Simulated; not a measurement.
# States layer by layer in CaTiO₃ (001), TiO₂ faces, 5 units

The density of states of CaTiO₃ (001), TiO₂ faces, 5 units, projected onto the atoms of each layer (PBEsol, 8 × 8 k-points in the plane). Symbols along the top name the layers, the dashed line is the valence edge. The brightest or darkest 1 % of values share one colour.

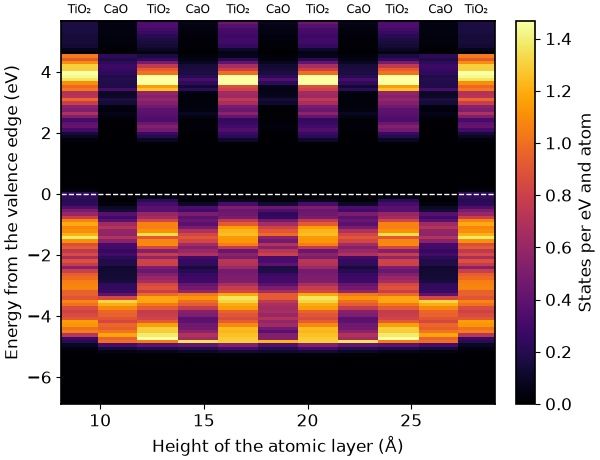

On this mesh of k-points the gap is 1.56 eV, and no layer has states in it. In the top 1 eV of the valence band the TiO₂ layers at 9.0 and 28.1 Å have the most states per atom (0.54 per eV), in the lowest 1 eV of the conduction band the TiO₂ layers at 12.8 and 24.3 Å (0.27). Only some of the empty bands were computed, so the map stops below the last of them and may lack states near its top.

The run (relaxation of atoms and DOS, PBEsol, Ca5Ti6O17, 28 atoms, k-mesh 8×8×1, cutoff 420 eV) took 7.5 min on 4 threads of Arm Neoverse V1, shared host.
